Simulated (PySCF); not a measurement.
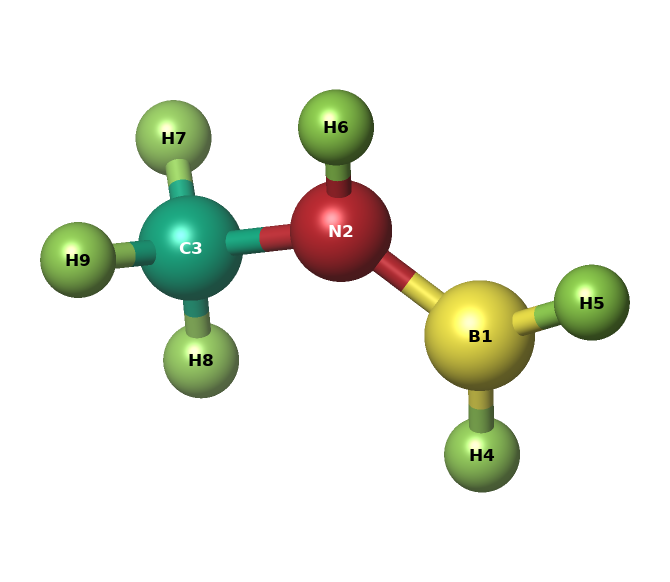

The computed structure is the end point of a GFN2-xTB optimisation. No frequency run is at hand to confirm it as a minimum. Properties computed with B3LYP/pcJ-1 indirect spin-spin coupling, non-relativistic, gas phase (PySCF 2.14.0). Isotopes: 11B, 13C, 1H, 15N.

Give the spin–spin coupling constants of these pairs, with the number of bonds between them: B1/N2, B1/H5, C3/H7, C3/H9, N2/H7, H8/H9, H5/H6, H6/H7.

| pair | bonds apart | J (Hz) |
| --- | --- | --- |
| B1, N2 | 1 | −30.3 |
| B1, H5 | 1 | 132.9 |
| C3, H7 | 1 | 139.3 |
| C3, H9 | 1 | 139.4 |
| N2, H7 | 2 | 1.0 |
| H8, H9 | 2 | −13.3 |
| H5, H6 | 3 | 7.6 |
| H6, H7 | 3 | 2.8 |

The geometry is semi-empirical. Around B such bond lengths and angles can be off by a tenth of an ångström or more and by several degrees, and values that hang on the shape move with them.

Run time: the B3LYP/pcJ-1 indirect spin-spin coupling run behind this (9 atoms in its input) took 8.8 s of wall time on one thread (processor not recorded).
